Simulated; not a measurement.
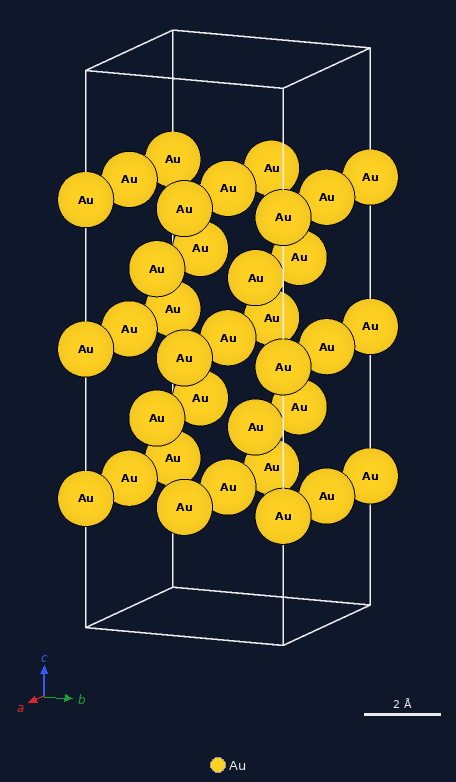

**Figure 1.** The structure as given in the input (spheres-only view of the 2 × 2 repeat of the cell, with the vacuum cut short, seen slightly off an axis).

# Single-point calculation, with input and output: Au

- system: Au (slab, 5 atoms in the cell)
- method: DFT, LDA, plane waves, PAW, Ueff = 1 eV on Au d, no spin polarisation

Figures and captions count atoms from 1; the log counts them from 0 in places.

Input:
```yaml
crystal:
  lattice:
    - [2.8626073067, 0.0, 0.0]
    - [0.0, 2.8626073067, 0.0]
    - [0.0, 0.0, 24.0967]
  atoms:
    - { symbol: Au, position: [0.0, 0.0, 0.3319961624] }
    - { symbol: Au, position: [0.5, 0.5, 0.415998081] }
    - { symbol: Au, position: [0.0, 0.0, 0.5] }
    - { symbol: Au, position: [0.5, 0.5, 0.584001919] }
    - { symbol: Au, position: [0.0, 0.0, 0.6680038376] }
kpoints:
  mp_grid: { grid: [11, 11, 1] }
scf:
  occupations: { method: fermi_dirac, width: 0.05 }
hamiltonian:
  xc: lda
  pseudopotentials: { kind: paw }
  hubbard: { sites: [{ species: Au, l: d, u_eff: 1.0 }], double_counting: fll }
output:
  forces: true
  stress: true
  eigenvalues: true
  populations: true
efield:
  axis: 3
  amplitude: 0
  dipole_correction: true
```

Run on 2 threads of Intel Xeon (Granite Rapids), 64 GiB of memory available, shared host.

Launched with:
```bash
dft run input.yaml --threads 2 --pin off --max-ram 4096MiB --backend cpu --events-out ev --progress --plain --runs-dir out
```

Log:
```
Au: projections on atomic orbitals take those of the free atom [Kr 4d10 4f14] 5s2 5p6 5d10 6s1, of charge +0.00 (hamiltonian.pseudopotentials.projection_atoms); the dataset's partial waves leave at most 9.9e-5 of an orbital's norm unspanned inside its sphere
Engine: dft, x86_64-unknown-linux-gnu
Pseudopotentials: kind: paw
Pseudopotential: Au, paw, valence charge 19, recommended cutoff 420 eV (normal), Au.paw
Functional definition: SPW92
  exchange = slater_x
  correlation = pw_c
Crystal: 5 atoms, lattice volume = 197.461 Å³
Basis set: ecut = 420 eV, 3877 PW (Γ)
Bands: 57, of which v1, the nominal top of the filled ones, is band 48 counted from 1 (47 counted from 0)
Symmetry: 8 space group operations
k-points: 21 of 121
Non-local potential: Au, projectors of the file, l = 0: 3, l = 1: 2, l = 2: 2, l = 3: 1
PAW form: soft (Blöchl's): semilocal exchange-correlation on the pseudo side does not see the compensation charge
PAW frozen core: Au, regenerated for the run's functional, and the local potential with it (the file was generated under x = pbe(κ = 0.804, μ = 0.2195149727645171), c = pbe(β = 0.06672455060314922))
PAW one-centre angular grid: Au, 590 points (default); XC on 64 Gauss nodes
Initial density: superposition of atomic densities (neutral atoms: chi_scale 0, normalization atom)
Initial wavefunctions: pseudopotential atomic-orbital guess
Functional: x = slater, c = lda
SCF iter   1: F=—  HF=-64324.228220 eV  |F-HF|=—  |Δ(HF+E_count)|=         —  Δρ=4.50e-2  dr2=4.79e0  ethr=3.10e-3  p=0.000 e·Å  D=5.15e-13 V/Å  ΔV_dip=-0.00 eV  dr2_dipole=4.32e-8  V_vac-E_F(+/−)=4.74/4.74 eV  ⟨swp⟩=7.8  Hψ=4970  notcnv=0  defer=7
efield: sawtooth ramp at fractional position 0.9500 (placed from the atoms, in the widest stretch of the axis that holds none; the zero of the levels goes with the place), width 0.1000; the density the first Hamiltonian is built on has a dipole p = 0.000 e·Å; the dipole correction subtracts the counter field D = 5.15e-13 V/Å, which shifts the + side's vacuum level by -0.00 eV against the − side's; the planar-averaged density in the ramp window peaks in size at 7.9e-6 e/Å³
preconditioner: auto → LDOS  [metal: Δε(μ)=0.014 eV  Ē_g=9.075 eV  σ=0.050 eV  W_gap=0.07  n_scr=46 (ndim 8)  ℏωp=19.6 eV  f_vac=0.534  D(μ)=2.31/eV (n_scr^D=10)  β→1.0]
SCF iter   2: F=—  HF=-64322.925378 eV  |F-HF|=—  |Δ(HF+E_count)|=    1.30e0  Δρ=1.76e-2  dr2=5.67e-1  ethr=3.10e-3  p=0.000 e·Å  D=3.36e-6 V/Å  ΔV_dip=-0.00 eV  dr2_dipole=2.54e-9  V_vac-E_F(+/−)=5.43/5.43 eV  ⟨swp⟩=2.1  Hψ=2331  notcnv=0  defer=72
SCF iter   3: F=—  HF=-64322.810122 eV  |F-HF|=—  |Δ(HF+E_count)|=   1.15e-1  Δρ=1.62e-3  dr2=6.16e-3  ethr=5.97e-4  p=-0.000 e·Å  D=-2.07e-6 V/Å  ΔV_dip=0.00 eV  dr2_dipole=6.26e-10  V_vac-E_F(+/−)=5.50/5.50 eV  ⟨swp⟩=2.8  Hψ=2523  notcnv=0  defer=72
SCF iter   4: F=—  HF=-64322.808980 eV  |F-HF|=—  |Δ(HF+E_count)|=   1.14e-3  Δρ=8.72e-4  dr2=1.49e-3  ethr=6.48e-6  p=0.000 e·Å  D=1.37e-6 V/Å  ΔV_dip=-0.00 eV  dr2_dipole=4.65e-10  V_vac-E_F(+/−)=5.51/5.51 eV  ⟨swp⟩=3.0  Hψ=2767  notcnv=0  defer=72
SCF iter   5: F=—  HF=-64322.808694 eV  |F-HF|=—  |Δ(HF+E_count)|=   2.85e-4  Δρ=3.56e-4  dr2=2.33e-4  ethr=1.56e-6  p=-0.000 e·Å  D=-1.37e-7 V/Å  ΔV_dip=0.00 eV  dr2_dipole=3.92e-10  V_vac-E_F(+/−)=5.52/5.52 eV  ⟨swp⟩=2.1  Hψ=1728  notcnv=0  defer=72
SCF iter   6: F=—  HF=-64322.808620 eV  |F-HF|=—  |Δ(HF+E_count)|=   7.42e-5  Δρ=4.38e-5  dr2=3.97e-6  ethr=2.45e-7  p=0.000 e·Å  D=1.56e-7 V/Å  ΔV_dip=-0.00 eV  dr2_dipole=3.17e-12  V_vac-E_F(+/−)=5.52/5.52 eV  ⟨swp⟩=2.1  Hψ=2086  notcnv=0  defer=72
SCF iter   7: F=—  HF=-64322.808626 eV  |F-HF|=—  |Δ(HF+E_count)|=   5.67e-6  Δρ=1.17e-5  dr2=2.83e-7  ethr=4.17e-9  p=0.000 e·Å  D=4.50e-8 V/Å  ΔV_dip=-0.00 eV  dr2_dipole=4.91e-13  V_vac-E_F(+/−)=5.52/5.52 eV  ⟨swp⟩=3.0  Hψ=2410  notcnv=0  defer=72
SCF iter   8: F=-64322.808626 eV  HF=-64322.808626 eV  |F-HF|=1.79e-8  |Δ(HF+E_count)|=   1.77e-8  Δρ=3.59e-6  dr2=2.75e-8  ethr=1.05e-10  p=0.000 e·Å  D=1.43e-8 V/Å  ΔV_dip=-0.00 eV  dr2_dipole=1.91e-14  V_vac-E_F(+/−)=5.52/5.52 eV  ⟨swp⟩=15.2  Hψ=6089  notcnv=0
SCF 1 converged in 8 iterations: F = -64322.808626 eV  dr2 = 2.75e-8
  greatest PAW one-centre occupation: 1.003 electrons in one spin orbital (limit 2), on the Au atom at site 2 (counted from 0), in its partial waves of l = 0
```

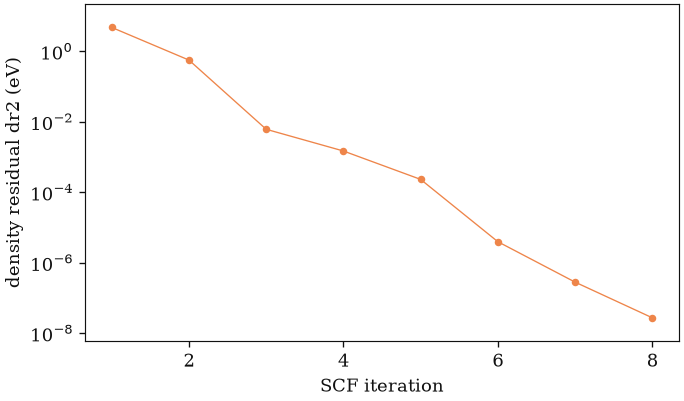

**Figure 2.** Convergence of the self-consistent field: density residual dr2 against the SCF iteration. The residual falls at every step.

```
SCF converged after 8 iterations
Free energy (F): -64322.808626 eV
Harris-Foulkes:  -64322.808626 eV  (|F-HF|=1.79e-8)
Internal energy: -64322.798062 eV  (E = F + TS)
E sigma→0 (E₀):  -64322.803344 eV
Entropy (-TS):   -0.010564 eV (-2.113 meV/atom)
Fermi energy:    5.513731 eV
Dipole field:    D = -0.000000 V/Å  (p = -0.000000 e·Å, saw-weighted, corrected)
Work function:   Φ+ = 5.5164 eV   Φ− = 5.5164 eV
Levels:          The Fermi level and band energies are counted from a zero that moves with the ramp; work functions are not
--- Per-component energies (eV) ---
  E_band       = -2458.940919
  E_kinetic    = 3027.358926
  E_local      = -145591.033875  (includes V_loc(G=0)·N_el)
  E_nonlocal   = 409.048801
  E_hartree    = 71465.055200
  E_xc         = -1131.534087
  E_vxc        = -1372.412002  (∫ρ·V_xc dr)
  E_hubbard    = 0.536588  (on-site DFT+U / exact-exchange correction)
  E_vhub       = -23.376297  (the Hubbard potential's part of the band-sum identity)
  E_paw        = -47119.234814  (= ΣΔE_a)
  E_vpaw       = -1838.668593  (= ΣTr[D̂ρ^β])
  E_aug_tail   = 0.006808  (compensation charges beyond the density's cutoff)
  E_efield     = 0.000000  (sawtooth field / dipole correction)
  E_vefield    = 0.000000  (∫n·V_field dr)
  E_ewald      = 54614.384802
  E_core_change = 2.613588  (= ΣΔE_core)
  E_smearing   = -0.010564  (= −TS)
  E_closure    = -0.000000  (closes the sum)
  Σ components = -64322.808626   (vs F -64322.808626, Δ=0.00e0)
--- Forces (eV/Å), atoms counted from 1 ---
  atom   1  Au    -0.00000000     0.00000000     0.13996406
  atom   2  Au     0.00000000     0.00000000    -0.14159021
  atom   3  Au    -0.00000000     0.00000000     0.00000003
  atom   4  Au    -0.00000000     0.00000000     0.14159016
  atom   5  Au     0.00000000     0.00000000    -0.13996391
  max |Σ_I F_I| component: 1.16e-7 eV/Å
--- Stress (GPa, compression-positive) ---
       -2.595522       0.000000      -0.000000
        0.000000      -2.595522       0.000000
       -0.000000       0.000000      -0.455359
  P = ⅓ Tr σ = -1.8821 GPa (-18.821 kbar)
--- Band table (eV; the first three rows and the last of 21) ---
  k-point 0: bands = ["-99.9236", "-99.8595", "-99.8590", "-99.3545", "-99.3545", "-51.3297", "-51.2114", "-51.2114", "-51.2096", "-51.1530", "-51.1407", "-51.1407", "-51.1247", "-51.1247", "-50.6434", "-50.6432", "-50.6428", "-50.6428", "-50.6428", "-50.6428", "-4.1044", "-2.9370", "-1.9527", "-1.5518", "-1.4007", "-1.2659", "-1.0348", "-0.3908", "0.2026", "0.4392", "0.6727", "0.6727", "1.3310", "1.3310", "1.5422", "1.7070", "2.0370", "2.1702", "2.1979", "2.1979", "2.5228", "2.9285", "2.9844", "3.0809", "3.0809", "3.3536", "3.4156", "3.5752", "3.5752", "5.4740", "6.8593", "10.7319", "11.1281", "11.7363", "13.2405", "13.7321", "15.8462"]
  k-point 1: bands = ["-99.9232", "-99.8591", "-99.8587", "-99.3541", "-99.3541", "-51.3273", "-51.2340", "-51.2095", "-51.1963", "-51.1645", "-51.1405", "-51.1398", "-51.1356", "-51.1249", "-50.6529", "-50.6529", "-50.6426", "-50.6425", "-50.6421", "-50.6421", "-3.9160", "-2.7765", "-1.8243", "-1.4368", "-1.2727", "-1.1466", "-0.9200", "-0.3121", "0.2342", "0.5269", "0.6589", "0.7117", "1.0178", "1.2866", "1.5517", "1.8152", "1.9893", "1.9942", "2.0251", "2.1408", "2.6375", "2.6448", "2.8940", "2.9186", "3.2208", "3.2481", "3.3310", "3.6031", "3.7675", "5.8785", "7.4137", "10.8611", "11.2884", "11.8349", "13.3773", "13.5913", "15.3012"]
  k-point 2: bands = ["-99.9222", "-99.8584", "-99.8578", "-99.3532", "-99.3532", "-51.3217", "-51.2666", "-51.2045", "-51.1914", "-51.1889", "-51.1617", "-51.1454", "-51.1373", "-51.1254", "-50.6797", "-50.6797", "-50.6406", "-50.6406", "-50.6402", "-50.6402", "-3.3913", "-2.3925", "-1.5983", "-1.0874", "-1.0203", "-0.9947", "-0.4457", "0.0928", "0.3004", "0.7145", "0.7231", "0.7668", "0.8062", "1.1176", "1.1489", "1.6579", "1.7350", "1.8842", "1.9942", "2.1402", "2.3417", "2.4575", "2.6233", "2.9635", "3.0349", "3.1123", "3.4284", "3.5507", "4.4868", "6.7481", "8.6287", "11.1422", "11.7596", "11.9072", "12.8534", "13.5821", "14.4338"]
  k-point 20: bands = ["-99.9145", "-99.8511", "-99.8507", "-99.3458", "-99.3458", "-51.3393", "-51.3391", "-51.2690", "-51.2573", "-51.2407", "-51.2304", "-51.2279", "-51.1811", "-51.1801", "-50.7557", "-50.7557", "-50.7557", "-50.7556", "-50.6281", "-50.6281", "-1.7421", "-1.6837", "-1.4273", "-1.4225", "-1.1502", "-0.6438", "-0.6304", "-0.6062", "-0.3029", "0.4683", "0.4998", "1.7803", "1.8637", "2.2572", "2.4705", "2.8337", "3.0654", "3.1520", "3.1533", "3.2057", "3.4813", "3.5685", "3.5913", "4.0343", "4.0705", "6.7966", "7.8673", "8.5074", "9.7624", "9.8665", "10.5965", "11.2221", "11.9177", "12.1311", "12.1697", "12.6417", "13.5308"]
Occupation matrices written to [file]
--- Löwdin populations: 5 sites ---
  site symbol       q [e]
     0     Au     18.9242
     1     Au     18.8214
     2     Au     18.8233
     3     Au     18.8214
     4     Au     18.9242
  spilling = 0.007214 (of n_electrons = 95.000000)
```

File populations.tsv:
```
# site	symbol	l	j	q
# orbitals = lowdin
# n_electrons = 95.000000
# spilling = 0.007214
# projection_atom_Au: [Kr 4d10 4f14] 5s2 5p6 5d10 6s1
0	Au	0_5S	-	1.996156
0	Au	0_6S	-	1.139481
0	Au	1_5P	-	5.998134
0	Au	2_5D	-	9.790456
1	Au	0_5S	-	1.994043
1	Au	0_6S	-	1.059341
1	Au	1_5P	-	5.998504
1	Au	2_5D	-	9.769557
2	Au	0_5S	-	1.993967
2	Au	0_6S	-	1.074450
2	Au	1_5P	-	5.998501
2	Au	2_5D	-	9.756404
3	Au	0_5S	-	1.994043
3	Au	0_6S	-	1.059341
3	Au	1_5P	-	5.998504
3	Au	2_5D	-	9.769557
4	Au	0_5S	-	1.996156
4	Au	0_6S	-	1.139481
4	Au	1_5P	-	5.998134
4	Au	2_5D	-	9.790456
```

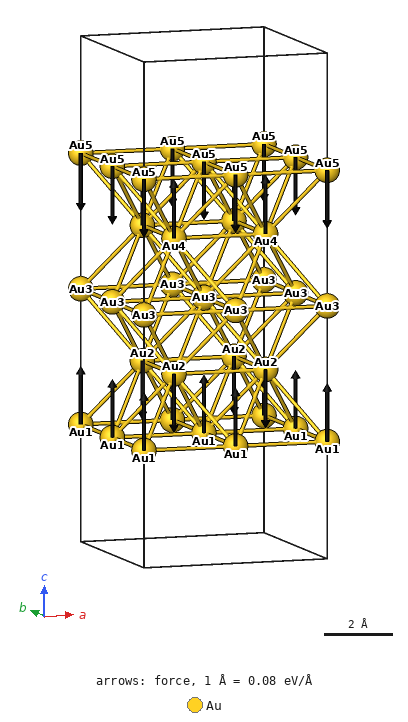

**Figure 3.** Forces on the atoms as black arrows (ball-and-stick view of the 2 × 2 repeat of the cell, with the vacuum cut short, seen slightly off an axis; atoms are numbered from 1 in the order of the input). The largest act on Au1, Au2, Au4, Au5 (0.14 eV/Å). The geometry is not a stationary point of this energy.

Results in brief:

```csv
quantity,value
outcome,converged
electrons treated,95
free energy,−64322.8086 eV
Fermi energy,5.514 eV
largest force (length of the vector),0.142 eV/Å
wall time,7.1 s (CPU time 14 s)
peak memory,0.55 GiB
```

Remarks:

Settings chosen away from the usual ones: hamiltonian.hubbard = {"sites": [{"species": "Au", "l": "d", "u_eff": 1.0}], "double_counting": "fll"}. Spin–orbit coupling is left out, which matters for Au.
